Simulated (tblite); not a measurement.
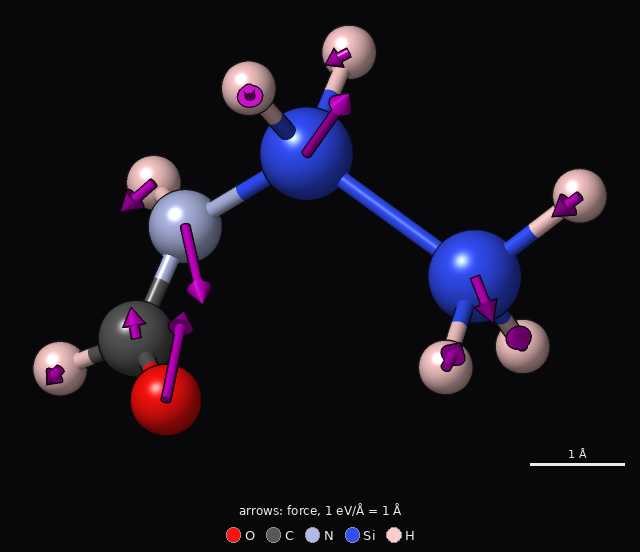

Starting geometry of CH₇NOSi₂ with the computed forces as purple arrows. A ball-and-stick model, seen at a tilt.

These are results of GFN2-xTB geometry optimisation, gas phase in tblite, not measurements. 

> What follows when this structure is relaxed?

It isn't relaxed: the largest force vector, on the O atom, is 1.26 eV/Å. The final displacements have little in common with the starting forces (cosine between the two patterns 0.21). After 130 geometry steps the energy has fallen by 25.2 kJ/mol. The atom that moves furthest after the best rigid fit is the O atom (1.18 Å). By element the largest moves are O 1.18 Å, H 0.88 Å, C 0.41 Å, Si 0.30 Å, N 0.28 Å. Some distances before and after: O–Si 3.549 → 2.569 Å, H–Si 1.499 → 1.460 Å, C–N 1.367 → 1.332 Å, N–Si 1.747 → 1.782 Å. Among the angles between lasting bonds that change: N–Si–Si 117.1° → 105.0°, Si–Si–H 109.6° → 120.7°, Si–Si–H 112.5° → 120.8°. Among other motions, groups turn about N–Si by about 45°.

The GFN2-xTB geometry optimisation behind this (12 atoms in its input) took 0.69 s of wall time on one thread of Arm Neoverse V1, with a peak memory of 0.18 GiB. The host was shared with other jobs.
